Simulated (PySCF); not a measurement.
Si4N2H11: geometry relaxation (part 1 of 2)

Si4N2H11, multiplicity 2, computed with PBE0-D3(BJ)/def2-SVP geometry optimisation, gas phase (PySCF 2.14.0).

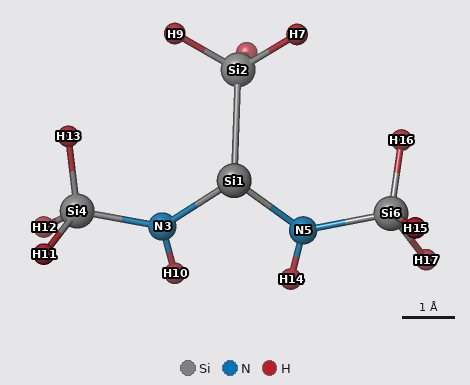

The starting structure (ball-and-stick view, seen on its broad side; atoms are numbered from 1 in the order of the input). Bond lengths as drawn: H–N 0.99 to 1.01 Å, H–Si 1.47 to 1.49 Å, N–Si 1.67 to 1.76 Å and Si–Si 2.33 Å.

### The input
```
{"job": {"xc": "PBE0", "basis": "def2-SVP", "d3": "d3bj", "grid": 2, "kind": "geom", "shake": 0.01}, "charge": 0, "multiplicity": 2}
Si    -0.014300    -0.001895     0.601670
Si    -0.599443     2.012717    -0.402289
N     -1.036390    -1.303107     0.003855
Si    -2.689464    -1.534930     0.122615
N      1.561421    -0.511347     0.108166
Si     3.061754     0.339751     0.269192
H      0.250500     3.043729     0.235260
H     -0.514860     2.321560    -1.846798
H     -1.986436     2.305244    -0.003795
H     -0.513629    -2.096297    -0.344727
H     -3.059922    -2.485831     1.208543
H     -3.177668    -2.079273    -1.148954
H     -3.314561    -0.211694     0.398800
H      1.637233    -1.484480    -0.083693
H      3.566446     0.277896     1.648910
H      2.812891     1.732820    -0.115179
H      4.006914    -0.325062    -0.631488
```

The first line tells a small driver script what to run in PySCF; the rest is the geometry in Å.

Hardware: 1 CPU thread, shared host.

Launch command:
```bash
OMP_NUM_THREADS=1 python <driver script> task.json out
```

### What the program printed
```
step   0  E = -1273.05398460  max force = 0.038442
step   1  E = -1273.06270561  max force = 0.011004
step   2  E = -1273.06333412  max force = 0.004078
step   3  E = -1273.06387985  max force = 0.003058
step   4  E = -1273.06478416  max force = 0.019411
step   5  E = -1273.06553854  max force = 0.011981
step   6  E = -1273.06644168  max force = 0.003228
step   7  E = -1273.06661477  max force = 0.000839
step   8  E = -1273.06665832  max force = 0.001110
step   9  E = -1273.06672731  max force = 0.001035
step  10  E = -1273.06674763  max force = 0.000679
step  11  E = -1273.06676970  max force = 0.000245
step  12  E = -1273.06678163  max force = 0.000577
step  13  E = -1273.06679459  max force = 0.000830
step  14  E = -1273.06680509  max force = 0.000685
step  15  E = -1273.06681365  max force = 0.000294
optimisation converged
```

### Trajectory as extended XYZ (Å, eV, eV/Å), 16 frames, from step=0 to step=15
```
17
Properties=species:S:1:pos:R:3:forces:R:3 step=0 energy=-34641.56340
Si   -0.0143   -0.0019    0.6017   -0.5073  -0.3670  -0.2430
Si   -0.5994    2.0127   -0.4023    0.0646   0.5327   0.1472
N    -1.0364   -1.3031    0.0039    1.9768   0.4957   0.1401
Si   -2.6895   -1.5349    0.1226   -1.6885  -0.0720   0.4568
N     1.5614   -0.5113    0.1082   -0.0235   0.7165   0.1575
Si    3.0617    0.3397    0.2692   -0.2262  -0.2252   0.0364
H     0.2505    3.0437    0.2353    0.1980   0.2417   0.2330
H    -0.5149    2.3216   -1.8468    0.0953  -0.2845  -0.4705
H    -1.9864    2.3052   -0.0038   -0.4626   0.0382   0.1735
H    -0.5136   -2.0963   -0.3447    0.1278  -0.2127  -0.1494
H    -3.0599   -2.4858    1.2085   -0.1606  -0.0986   0.1110
H    -3.1777   -2.0793   -1.1489   -0.3316  -0.2188  -0.4498
H    -3.3146   -0.2117    0.3988   -0.0839   0.0451   0.0317
H     1.6372   -1.4845   -0.0837    0.1939  -1.0706  -0.1873
H     3.5665    0.2779    1.6489    0.3175   0.0977   0.4263
H     2.8129    1.7328   -0.1152    0.0455   0.5049  -0.1012
H     4.0069   -0.3251   -0.6315    0.4649  -0.1231  -0.3123
17
Properties=species:S:1:pos:R:3:forces:R:3 step=1 energy=-34641.80071
Si   -0.0323   -0.0444    0.5479   -0.0508   0.0558   0.1837
Si   -0.6016    2.0655   -0.3631    0.0026  -0.0450  -0.0010
N    -1.0588   -1.3431   -0.0331    0.5658   0.0165  -0.0966
Si   -2.7647   -1.5586    0.1183   -0.5562  -0.0569   0.0445
N     1.6016   -0.5072    0.1149   -0.0265  -0.1183  -0.0546
Si    3.1047    0.3656    0.2832    0.0481   0.0933  -0.0248
H     0.2426    3.1142    0.2875    0.0355  -0.0010  -0.0209
H    -0.4449    2.1574   -1.8528   -0.0231   0.0419   0.0133
H    -2.0244    2.3408    0.0106   -0.0020  -0.0159  -0.0542
H    -0.5583   -2.1388   -0.4256   -0.0206   0.0176  -0.0507
H    -3.1633   -2.5175    1.2002    0.0425   0.0272   0.0004
H    -3.3325   -2.0933   -1.1599    0.0246   0.0262   0.0069
H    -3.3728   -0.2281    0.4186    0.0320  -0.0070   0.0097
H     1.7228   -1.5033   -0.0624    0.0346   0.0177   0.0496
H     3.6772    0.3592    1.6687   -0.0488  -0.0192  -0.0165
H     2.8798    1.7904   -0.1094   -0.0220  -0.0317   0.0114
H     4.1160   -0.2595   -0.6235   -0.0355  -0.0012  -0.0003
17
Properties=species:S:1:pos:R:3:forces:R:3 step=2 energy=-34641.81781
Si   -0.0184   -0.0963    0.5453   -0.0329  -0.0973   0.0307
Si   -0.5727    2.0163   -0.3692    0.0288   0.0213   0.0124
N    -1.0420   -1.3778   -0.0735    0.1485   0.0418  -0.0026
Si   -2.7616   -1.5249    0.1334   -0.2097  -0.0989   0.0035
N     1.6135   -0.5571    0.1060   -0.0290   0.0232  -0.0081
Si    3.0628    0.3979    0.2890    0.0977  -0.0140  -0.0404
H     0.2714    3.0600    0.2909   -0.0038   0.0114  -0.0140
H    -0.4016    2.1215   -1.8557   -0.0041   0.0098  -0.0013
H    -2.0010    2.2926   -0.0210   -0.0063  -0.0058  -0.0269
H    -0.5680   -2.1687   -0.5060   -0.0337   0.0500  -0.0323
H    -3.1538   -2.4992    1.2015    0.0111   0.0066   0.0032
H    -3.3964   -1.9861   -1.1401    0.0056   0.0178   0.0011
H    -3.2891   -0.1787    0.5031    0.0267   0.0020   0.0070
H     1.7692   -1.5508   -0.0544    0.0102   0.0294   0.0670
H     3.6029    0.4253    1.6851   -0.0037   0.0012   0.0028
H     2.7591    1.8031   -0.1146   -0.0094  -0.0100   0.0026
H     4.1167   -0.1779   -0.5997    0.0040   0.0113  -0.0048
17
Properties=species:S:1:pos:R:3:forces:R:3 step=3 energy=-34641.83266
Si   -0.0314   -0.1007    0.5682   -0.0156  -0.0694  -0.0744
Si   -0.5593    2.0125   -0.3693    0.0568   0.0283   0.0295
N    -1.0465   -1.3673   -0.0940   -0.1572   0.0158   0.0725
Si   -2.7729   -1.5357    0.1377    0.1433  -0.0207  -0.0028
N     1.6088   -0.5577    0.1510   -0.0056   0.0531  -0.0048
Si    3.0633    0.4011    0.2798   -0.0264  -0.0139  -0.0256
H     0.2620    3.0637    0.3082   -0.0217   0.0197  -0.0040
H    -0.3455    2.1200   -1.8498    0.0147  -0.0191  -0.0085
H    -2.0009    2.2835   -0.0795   -0.0142  -0.0038   0.0031
H    -0.5765   -2.1286   -0.5785    0.0018   0.0237  -0.0576
H    -3.1330   -2.5686    1.1592   -0.0084  -0.0154  -0.0038
H    -3.4332   -1.9163   -1.1480   -0.0020   0.0034  -0.0040
H    -3.2807   -0.2121    0.6009   -0.0051   0.0120   0.0071
H     1.7720   -1.5553    0.0358   -0.0066  -0.0445   0.0735
H     3.6080    0.4843    1.6708    0.0261   0.0048   0.0093
H     2.7486    1.7857   -0.1776    0.0081   0.0235  -0.0051
H     4.1081   -0.2094   -0.5950    0.0120   0.0024  -0.0042
17
Properties=species:S:1:pos:R:3:forces:R:3 step=4 energy=-34641.85727
Si   -0.0985   -0.0992    0.6453    0.0993   0.0401  -0.4605
Si   -0.4649    2.0289   -0.3574    0.0701   0.0293   0.0836
N    -1.0781   -1.2899   -0.1855   -0.9596  -0.1672   0.3628
Si   -2.7969   -1.6087    0.1555    0.9982   0.2569  -0.0829
N     1.5635   -0.5697    0.3381    0.0916   0.1057   0.0299
Si    3.0175    0.4007    0.2276   -0.2973  -0.0238   0.0269
H     0.2514    3.1068    0.3961   -0.0629   0.0223   0.0119
H    -0.0546    2.1293   -1.7961    0.0623  -0.0967  -0.0049
H    -1.9371    2.2881   -0.3197   -0.0300   0.0046   0.0929
H    -0.6335   -1.8757   -0.8860    0.1278  -0.0025  -0.0776
H    -2.9982   -2.8848    0.9050   -0.0675  -0.0608  -0.0294
H    -3.5791   -1.6498   -1.1128   -0.0556  -0.0382  -0.0242
H    -3.2390   -0.4715    1.0115   -0.0900   0.0112   0.0153
H     1.7518   -1.5603    0.4640   -0.0506  -0.1539   0.0726
H     3.5736    0.7781    1.5627    0.0842   0.0158   0.0094
H     2.6647    1.6497   -0.5043    0.0415   0.0675  -0.0256
H     4.0484   -0.3728   -0.5239    0.0387  -0.0101  -0.0002
17
Properties=species:S:1:pos:R:3:forces:R:3 step=5 energy=-34641.87780
Si   -0.0830   -0.0933    0.6206    0.0055   0.0504  -0.2360
Si   -0.4702    2.0366   -0.3564    0.0595   0.0155   0.0481
N    -1.0856   -1.2986   -0.1597   -0.5540  -0.1451   0.1922
Si   -2.7973   -1.6038    0.1521    0.6161   0.1811  -0.0214
N     1.5738   -0.5716    0.3041    0.0368   0.0436  -0.0033
Si    3.0250    0.4034    0.2325   -0.1629  -0.0167  -0.0053
H     0.2680    3.1075    0.3847   -0.0407   0.0133   0.0084
H    -0.0958    2.1291   -1.8057    0.0368  -0.0513  -0.0028
H    -1.9392    2.3020   -0.2598   -0.0129  -0.0051   0.0537
H    -0.6300   -1.9171   -0.8259    0.0753   0.0107  -0.0740
H    -3.0257   -2.8506    0.9454   -0.0327  -0.0360  -0.0214
H    -3.5497   -1.7125   -1.1326   -0.0247  -0.0203  -0.0114
H    -3.2845   -0.4361    0.9419   -0.0503   0.0019   0.0057
H     1.7530   -1.5686    0.4005   -0.0295  -0.0766   0.0749
H     3.5837    0.7437    1.5778    0.0414   0.0046   0.0036
H     2.6853    1.6768   -0.4658    0.0167   0.0343  -0.0119
H     4.0631   -0.3478   -0.5336    0.0196  -0.0044   0.0009
17
Properties=species:S:1:pos:R:3:forces:R:3 step=6 energy=-34641.90237
Si   -0.1007   -0.0760    0.6106   -0.0170   0.0886  -0.0374
Si   -0.4322    2.0645   -0.3410    0.0116  -0.0093  -0.0078
N    -1.1084   -1.2713   -0.1732   -0.1309  -0.1190   0.0349
Si   -2.7890   -1.6322    0.1533    0.1660   0.0690  -0.0093
N     1.5562   -0.5776    0.3514    0.0056  -0.0355   0.0024
Si    3.0008    0.3953    0.2044   -0.0296   0.0020  -0.0177
H     0.2741    3.1375    0.4262   -0.0006  -0.0088   0.0076
H    -0.0046    2.1411   -1.7771    0.0000   0.0050   0.0022
H    -1.9050    2.3256   -0.2811    0.0052  -0.0023   0.0170
H    -0.6504   -1.8326   -0.8897    0.0144   0.0227  -0.0226
H    -2.9793   -2.9417    0.8539   -0.0020  -0.0061  -0.0077
H    -3.5729   -1.6798   -1.1187   -0.0077  -0.0012   0.0020
H    -3.3058   -0.5401    1.0300   -0.0025  -0.0059  -0.0013
H     1.7288   -1.5626    0.5486   -0.0060   0.0037   0.0355
H     3.5651    0.8514    1.5142    0.0012  -0.0073  -0.0011
H     2.6647    1.6076   -0.5996   -0.0046   0.0031   0.0028
H     4.0495   -0.4099   -0.4920   -0.0029   0.0012   0.0007
17
Properties=species:S:1:pos:R:3:forces:R:3 step=7 energy=-34641.90708
Si   -0.1168   -0.0648    0.6081   -0.0192   0.0431  -0.0064
Si   -0.4052    2.0805   -0.3352   -0.0082  -0.0135  -0.0268
N    -1.1174   -1.2557   -0.1911    0.0271  -0.0404  -0.0069
Si   -2.7783   -1.6525    0.1533   -0.0244  -0.0028  -0.0097
N     1.5397   -0.5839    0.3942    0.0029  -0.0186   0.0290
Si    2.9767    0.3869    0.1849    0.0222   0.0026  -0.0073
H     0.2852    3.1475    0.4537    0.0167  -0.0139   0.0089
H     0.0593    2.1569   -1.7598   -0.0178   0.0205  -0.0007
H    -1.8780    2.3459   -0.3051    0.0042   0.0040   0.0042
H    -0.6634   -1.7669   -0.9472    0.0005   0.0049   0.0081
H    -2.9377   -3.0041    0.7789    0.0029   0.0008  -0.0022
H    -3.5989   -1.6400   -1.0972   -0.0043   0.0047   0.0042
H    -3.2891   -0.6213    1.1039    0.0057   0.0004   0.0031
H     1.7104   -1.5507    0.6694    0.0012   0.0162  -0.0009
H     3.5407    0.9283    1.4621   -0.0021  -0.0062   0.0006
H     2.6311    1.5445   -0.6926   -0.0034  -0.0044   0.0068
H     4.0326   -0.4515   -0.4601   -0.0042   0.0025  -0.0041
17
Properties=species:S:1:pos:R:3:forces:R:3 step=8 energy=-34641.90827
Si   -0.1193   -0.0616    0.6014   -0.0132   0.0221  -0.0188
Si   -0.4122    2.0829   -0.3415    0.0037  -0.0093  -0.0129
N    -1.1145   -1.2600   -0.1946    0.0571  -0.0123  -0.0009
Si   -2.7746   -1.6526    0.1525   -0.0553  -0.0199  -0.0074
N     1.5385   -0.5808    0.3961    0.0008  -0.0060   0.0250
Si    2.9798    0.3837    0.1882    0.0122   0.0052  -0.0053
H     0.2882    3.1419    0.4494    0.0135  -0.0085   0.0058
H     0.0409    2.1686   -1.7690   -0.0144   0.0145  -0.0025
H    -1.8836    2.3527   -0.2965    0.0022   0.0019   0.0015
H    -0.6590   -1.7724   -0.9488   -0.0033   0.0034   0.0101
H    -2.9355   -3.0032    0.7800    0.0020   0.0008  -0.0016
H    -3.5995   -1.6401   -1.0953   -0.0031   0.0059   0.0032
H    -3.2810   -0.6192    1.1032    0.0067   0.0007   0.0026
H     1.7063   -1.5471    0.6742   -0.0010   0.0055   0.0021
H     3.5453    0.9211    1.4664   -0.0007  -0.0053   0.0006
H     2.6389    1.5433   -0.6882   -0.0046  -0.0005   0.0033
H     4.0323   -0.4584   -0.4573   -0.0025   0.0018  -0.0047
```

Timing: the PBE0-D3(BJ)/def2-SVP geometry optimisation behind this (17 atoms in its input) needed 9.4 min of wall time on one thread of Arm Neoverse V1, with a peak memory of 0.8 GiB. The machine was shared with other jobs, which can slow a run.
